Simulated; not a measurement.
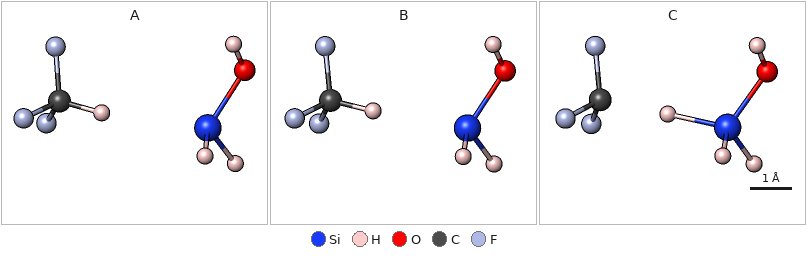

3 geometries from a converged minimum-energy path of CH$_{4}$F$_{3}$OSi (multiplicity 2), made up at the start of SiH₄O and CF3, shuffled. Style: ball-and-stick. Shown at a tilt.

Method: UKS PBE/def2-SVP. Settings: 5 movable images; climbing image; force threshold 0.03 eV/Å; iteration limit 60; starting path through a guess of the saddle point.

> Which of them lies highest in energy?

C. In order along the path, whose images run from 0 to 6: C (image 2, +1.2 kcal/mol), B (image 4, −15.5 kcal/mol), A (image 5, −16.6 kcal/mol). A hydrogen atom shifts from one atom to another. Breaking: H–Si (1.51 → 3.05 Å). Forming: C–H (2.78 → 1.12 Å).

Limits of the set-up: the start holds two separate molecules, 2.8 Å apart at their closest, whose relative position is a soft coordinate and is computed without a dispersion correction.

Wall time of the runs: PBE/def2-SVP vibrational analysis, 55 s; PBE/def2-SVP path search (10 atoms), 1.8 min. They ran on 4 threads of Intel Xeon Platinum 8259CL (Skylake/Cascade Lake). Each time covers all that its run computed. The hosts were shared with other jobs. The program was a development build.
